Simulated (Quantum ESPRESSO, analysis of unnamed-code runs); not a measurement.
# V_Si (Si site 2) in SiC (P6_3mc): configuration coordinates (0/−1) (Quantum ESPRESSO), part 2 of 2

How strongly does a change of charge (0/−1) at V_Si (Si site 2) couple to the lattice of SiC (P6_3mc)? Model: a cell of 96 host atoms with 1 Si taken out.

Quantum ESPRESSO 7.5; Quantum ESPRESSO plane-wave DFT, PBE, GBRV 1.5 PBE potentials; two charge states of a defect supercell and the line between their minima.

So far: Set-up; Relaxation at charge 0.

## 3. Relaxation at charge −1

Level of this step: Quantum ESPRESSO plane-wave DFT, PBE, GBRV 1.5 PBE potentials; relaxation of all atoms of a defect supercell at fixed charge in a uniform background (Quantum ESPRESSO).

The state with one electron more starts from the ideal cell with other random displacements.

Input file pw.in:

```
&CONTROL
  calculation = 'relax'
  prefix = 'pwscf'
  outdir = './tmp'
  pseudo_dir = './pseudo'
  tprnfor = .true.
  disk_io = 'low'
  nstep = 90
  forc_conv_thr = 0.00047
  etot_conv_thr = 0.0001
/
&SYSTEM
  ibrav = 0
  nat = 95
  ntyp = 2
  ecutwfc = 45
  ecutrho = 360
  nbnd = 200
  occupations = 'smearing'
  smearing = 'fd'
  degauss = 0.00073499
  nspin = 2
  starting_magnetization(1) = 0.125
  starting_magnetization(2) = 0.125
  tot_magnetization = 3
  tot_charge = -1
  nosym = .true.
/
&ELECTRONS
  conv_thr = 1d-07
  electron_maxstep = 100
  mixing_beta = 0.3
/
&IONS
  ion_dynamics = 'bfgs'
/
ATOMIC_SPECIES
Si    28.0850 si_pbe_v1.uspp.F.UPF
C     12.0110 c_pbe_v1.2.uspp.F.UPF
CELL_PARAMETERS angstrom
   9.2789680292    5.3572145587    0.0000000000
  -9.2789680292    5.3572145587    0.0000000000
   0.0000000000    0.0000000000   10.1255594707
ATOMIC_POSITIONS angstrom
Si     0.0050164059   -0.0000833255    5.0842114164
Si    -1.5548233908    2.6727658248    5.0340255412
[... 54 atom lines left out ...]
Si     4.6231967865    6.2485526042    7.5939027709
[... 1 atom line left out ...]
Si     3.0671611618    5.3669869546   10.1078103697
[... 5 atom lines left out ...]
C      3.0654576034    5.3851326005    6.9544925130
[... 21 atom lines left out ...]
C     -0.0063647591    5.3516105038    6.9446483064
[... 1 atom line left out ...]
C      1.5284326305    8.0393556866    6.9614446818
[... 4 atom lines left out ...]
C      1.5495953782    6.2273688392    9.5052625635
C      0.0175420807    8.9438359946    9.5007024276
K_POINTS gamma
```

Launch:

```console
$ OMP_NUM_THREADS=1 mpirun -n 4 pw.x -in pw.in > pw.out
```

What it wrote:

```text
[shortened: banners, details of potentials and solvers, and blank lines are left out]
[banner, memory and clock lines left out]
     gamma-point specific algorithms are used
     one sub-group per band group will be used
     bravais-lattice index     =            0
     lattice parameter (alat)  =      20.2473  a.u.
     unit-cell volume          =    6793.3555 (a.u.)^3
     number of atoms/cell      =           95
     number of atomic types    =            2
     number of electrons       =       381.00 (up: 192.00, down: 189.00)
     number of Kohn-Sham states=          200
     kinetic-energy cutoff     =      45.0000  Ry
     charge density cutoff     =     360.0000  Ry
     scf convergence threshold =      1.0E-07
     mixing beta               =       0.3000
     number of iterations used =            8  plain     mixing
     energy convergence thresh.=      1.0E-04
     force convergence thresh. =      4.7E-04
     Exchange-correlation= SLA  PW   PBE  PBE
                           (   1   4   3   4   0   0   0)
     nstep                     =           90
     crystal axes: (cart. coord. in units of alat)
               a(1) = (   0.866025   0.500000   0.000000 )
               a(2) = (  -0.866025   0.500000   0.000000 )
               a(3) = (   0.000000   0.000000   0.945040 )
     PseudoPot. # 1 for Si read from file:
     si_pbe_v1.uspp.F.UPF
     Pseudo is Ultrasoft + core correction, Zval =  4.0
[...]
PseudoPot. # 2 for C  read from file:
     c_pbe_v1.2.uspp.F.UPF
     Pseudo is Ultrasoft + core correction, Zval =  4.0
     atomic species   valence    mass     pseudopotential
[...]
number of bfgs steps    =  10
     energy             old  =   -1002.7264455222 Ry
     energy             new  =   -1002.7264700959 Ry
     CASE: energy            _new < energy            _old
     new trust radius        =       0.0018167267 bohr
[...]
ATOMIC_POSITIONS (angstrom)
Si              -0.0012182867       -0.0036009972        5.0681191528
[...]
Self-consistent Calculation
     iteration #  1     ecut=    45.00 Ry     beta= 0.30
     total energy              =   -1002.72648205 Ry
     estimated scf accuracy    <       0.00000768 Ry
     total magnetization       =     3.00 Bohr mag/cell
[...]
iteration #  7     ecut=    45.00 Ry     beta= 0.30
[...]
k = 0.0000 0.0000 0.0000 ( 17331 PWs)   bands (ev):
    -6.2342  -5.0798  -5.0525  -4.9067  -4.8954  -4.8953  -4.8331  -4.8327
[...]
k = 0.0000 0.0000 0.0000 ( 17331 PWs)   bands (ev):
    -6.2113  -5.0425  -5.0401  -4.8968  -4.8829  -4.8828  -4.7950  -4.7946
[...]
the spin up/dw Fermi energies are    10.8496    9.6222 ev
!    total energy              =   -1002.72648255 Ry
     estimated scf accuracy    <          4.0E-10 Ry
[...]
total magnetization       =     3.00 Bohr mag/cell
     absolute magnetization    =     3.23 Bohr mag/cell
     convergence has been achieved in   7 iterations
     Forces acting on atoms (cartesian axes, Ry/au):
     atom    1 type  1   force =     0.00002496    0.00003649    0.00008496
[...]
Total force =     0.001986     Total SCF correction =     0.000020
[...]
bfgs converged in  12 scf cycles and  11 bfgs steps
[...]
End of BFGS Geometry Optimization
     Final energy             =   -1002.7264825539 Ry
[...]
ATOMIC_POSITIONS (angstrom)
Si              -0.0012182867       -0.0036009972        5.0681191528
```

Step by step:

| step | energy less that of the first step (eV) |
| --- | --- |
| 0 | 0.0000 |
| 1 | -0.9476 |
| 2 | -1.1724 |
| 3 | -1.2368 |
| 4 | -1.2863 |
| 5 | -1.3092 |
| 6 | -1.3167 |
| 7 | -1.3220 |
| 8 | -1.3234 |
| 9 | -1.3241 |
| 10 | -1.3244 |
| 11 | -1.3246 |

The atoms that moved most (Å):

| atom | dx | dy | dz | length |
| --- | --- | --- | --- | --- |
| C65 | 0.156 | -0.105 | -0.048 | 0.194 |
| C89 | 0.015 | 0.147 | -0.055 | 0.158 |
| C87 | -0.130 | -0.073 | -0.038 | 0.153 |
| C94 | -0.007 | 0.021 | 0.147 | 0.149 |
| Si31 | -0.040 | -0.019 | 0.011 | 0.045 |
| C71 | 0.038 | -0.009 | 0.016 | 0.042 |
| C44 | 0.002 | 0.017 | -0.038 | 0.041 |
| C42 | -0.015 | 0.031 | -0.020 | 0.040 |

Levels next to the filling edge at the end (bands from 1, the run's own zero):

| spin | band | energy (eV) | filled by count |
| --- | --- | --- | --- |
| up | 188 | 8.953 | yes |
| up | 189 | 8.953 | yes |
| up | 190 | 9.422 | yes |
| up | 191 | 9.525 | yes |
| up | 192 | 9.526 | yes |
| up | 193 | 11.351 | no |
| up | 194 | 11.397 | no |
| up | 195 | 11.397 | no |
| up | 196 | 11.629 | no |
| up | 197 | 11.629 | no |
| down | 185 | 8.539 | yes |
| down | 186 | 8.980 | yes |
| down | 187 | 9.043 | yes |
| down | 188 | 9.043 | yes |
| down | 189 | 9.076 | yes |
| down | 190 | 10.494 | no |
| down | 191 | 10.617 | no |
| down | 192 | 10.617 | no |
| down | 193 | 11.371 | no |
| down | 194 | 11.418 | no |

From the first step to the last the energy fell by 1.325 eV, and the largest move was 0.19 Å (C65).

## 4. Single points along the line

The straight line between the two minima reduces the change of structure to one coordinate; points past both ends test how harmonic the wells are.

R(λ) = R₀ + λ (R₁ − R₀), centre of mass held: λ = 0 is the minimum of charge −1, λ = 1 that of charge 0. One of the runs, charge 0 at λ = 0:

Input file pw.in:

```
&CONTROL
  calculation = 'scf'
  prefix = 'pwscf'
  outdir = './tmp'
  pseudo_dir = './pseudo'
  tprnfor = .true.
  disk_io = 'low'
/
&SYSTEM
  ibrav = 0
  nat = 95
  ntyp = 2
  ecutwfc = 45
  ecutrho = 360
  nbnd = 199
  occupations = 'smearing'
  smearing = 'fd'
  degauss = 0.00073499
  nspin = 2
  starting_magnetization(1) = 0.125
  starting_magnetization(2) = 0.125
  tot_magnetization = 2
  nosym = .true.
/
&ELECTRONS
  conv_thr = 1d-07
  electron_maxstep = 100
  mixing_beta = 0.3
  startingpot = 'file'
  startingwfc = 'file'
/
ATOMIC_SPECIES
Si    28.0850 si_pbe_v1.uspp.F.UPF
C     12.0110 c_pbe_v1.2.uspp.F.UPF
CELL_PARAMETERS angstrom
   9.2789680292    5.3572145587    0.0000000000
  -9.2789680292    5.3572145587    0.0000000000
   0.0000000000    0.0000000000   10.1255594707
ATOMIC_POSITIONS angstrom
Si    -0.0012182867   -0.0036009972    5.0681191528
Si    -1.5481322187    2.6808072713    5.0679960001
[... 54 atom lines left out ...]
Si     4.6225492060    6.2533251507    7.5921744756
[... 1 atom line left out ...]
Si     3.0860230276    5.3579207118   10.1025242636
[... 5 atom lines left out ...]
C      3.2214146734    5.2798645989    6.9067175285
[... 21 atom lines left out ...]
C     -0.1358795327    5.2790392023    6.9065936016
[... 1 atom line left out ...]
C      1.5436312076    8.1865013604    6.9069305445
[... 4 atom lines left out ...]
C      1.5429471631    6.2485724230    9.6523949827
C     -0.0076985687    8.9311046283    9.4972203536
K_POINTS gamma
```

What it wrote:

```text
[shortened: banners, details of potentials and solvers, and blank lines are left out]
[banner, memory and clock lines left out]
     gamma-point specific algorithms are used
     one sub-group per band group will be used
     bravais-lattice index     =            0
     lattice parameter (alat)  =      20.2473  a.u.
     unit-cell volume          =    6793.3555 (a.u.)^3
     number of atoms/cell      =           95
     number of atomic types    =            2
     number of electrons       =       380.00 (up: 191.00, down: 189.00)
     number of Kohn-Sham states=          199
     kinetic-energy cutoff     =      45.0000  Ry
     charge density cutoff     =     360.0000  Ry
     scf convergence threshold =      1.0E-07
     mixing beta               =       0.3000
     number of iterations used =            8  plain     mixing
     Exchange-correlation= SLA  PW   PBE  PBE
                           (   1   4   3   4   0   0   0)
     crystal axes: (cart. coord. in units of alat)
[...]
total energy              =   -1002.68490951 Ry
     estimated scf accuracy    <       2.13365913 Ry
     total magnetization       =     2.00 Bohr mag/cell
[...]
iteration # 15     ecut=    45.00 Ry     beta= 0.30
[...]
k = 0.0000 0.0000 0.0000 ( 17331 PWs)   bands (ev):
    -6.2054  -5.0760  -5.0167  -4.8753  -4.8621  -4.8585  -4.8203  -4.8144
[...]
k = 0.0000 0.0000 0.0000 ( 17331 PWs)   bands (ev):
    -6.1882  -5.0514  -5.0069  -4.8724  -4.8543  -4.8371  -4.8131  -4.7777
[...]
the spin up/dw Fermi energies are     9.5289    9.4050 ev
!    total energy              =   -1003.42990482 Ry
     estimated scf accuracy    <       0.00000007 Ry
[...]
total magnetization       =     2.00 Bohr mag/cell
     absolute magnetization    =     3.19 Bohr mag/cell
     convergence has been achieved in  15 iterations
     Forces acting on atoms (cartesian axes, Ry/au):
     atom    1 type  1   force =    -0.00201370    0.00162458   -0.00358110
[...]
Total force =     0.087889     Total SCF correction =     0.000254
```

Energies over each state's relaxed minimum (eV):

| λ | Q (amu½ Å) | charge 0 | charge −1 |
| --- | --- | --- | --- |
| -0.5 | -0.247 | 0.1933 | 0.0230 |
| 0 | 0.000 | 0.0860 | 0.0000 |
| 0.33 | 0.163 | 0.0385 | 0.0102 |
| 0.67 | 0.331 | 0.0091 | 0.0417 |
| 1 | 0.495 | 0.0000 | 0.0925 |
| 1.5 | 0.742 | 0.0227 | 0.2075 |

## 5. Configuration-coordinate diagram

Each curve is fitted by a parabola E = ½ Ω² Q² through its minimum; S = relaxation energy / ħΩ.

ΔQ = 0.495 amu½ Å, ΔR = 0.108 Å, modal mass 20.9 amu.

| state | ħΩ (meV) | relaxation energy (eV) | S | largest miss (meV) |
| --- | --- | --- | --- | --- |
| charge 0 | 54.2 | 0.086 | 1.59 | 1.2 |
| charge −1 | 56.2 | 0.093 | 1.65 | 0.2 |

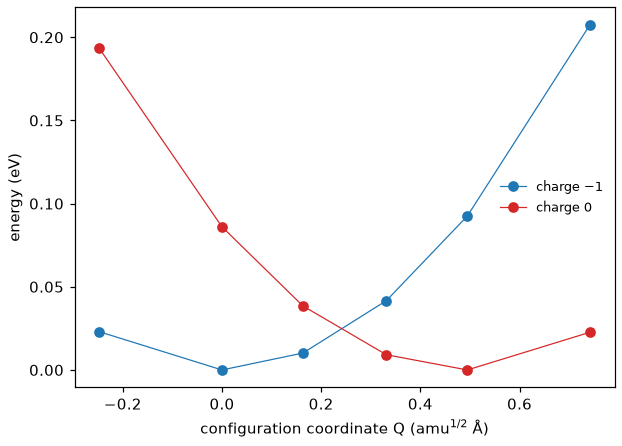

The computed points of both states, each from its own minimum.

## 6. Summary of results

| Item | Value |
| --- | --- |
| ΔQ | 0.49 amu½ Å |
| relaxation energy of charge 0 | 0.09 eV |
| relaxation energy of charge minus 1 | 0.09 eV |
| Huang–Rhys factor of charge minus 1 | 1.6 |

The change of charge moves the atoms by ΔQ = 0.49 amu½ Å, and the cell's lattice takes up 0.09 eV (charge 0) and 0.09 eV (charge −1). From the minimum of charge −1 to that of charge 0 the largest moves are 0.03 to 0.04 Å, by 3 C and 2 Si atoms, 2.1 to 3.1 Å from the defect's centre. These are differences at fixed charge from uncorrected cell energies; ions beyond the cell can't answer, so in an ionic host they are too small. A state holds opposite spins on neighbouring atoms (absolute moment well over the net one), so it is no pure spin state, and other spins weren't tried. No level is placed here, since that needs the host's edges and a correction. Limits: one start from small random displacements, which can miss a deeper distorted minimum; one cell of 95 atoms at the zone centre, images 10.1 Å apart; that one point can miss the host's band edges, so a level near an edge may be bound by the sampling alone; PBE makes the gap too small and tends to spread out bound carriers.

[Logs are printed without paths, hosts, clocks, repeated set-up lines and the standing remarks that a program may print on its own settings, such as how far it seeks lower states.]

[Hosts, paths, dates, database ids (printed as entryN), source tags and the programs' standing remarks are cut or masked in the printed files.]
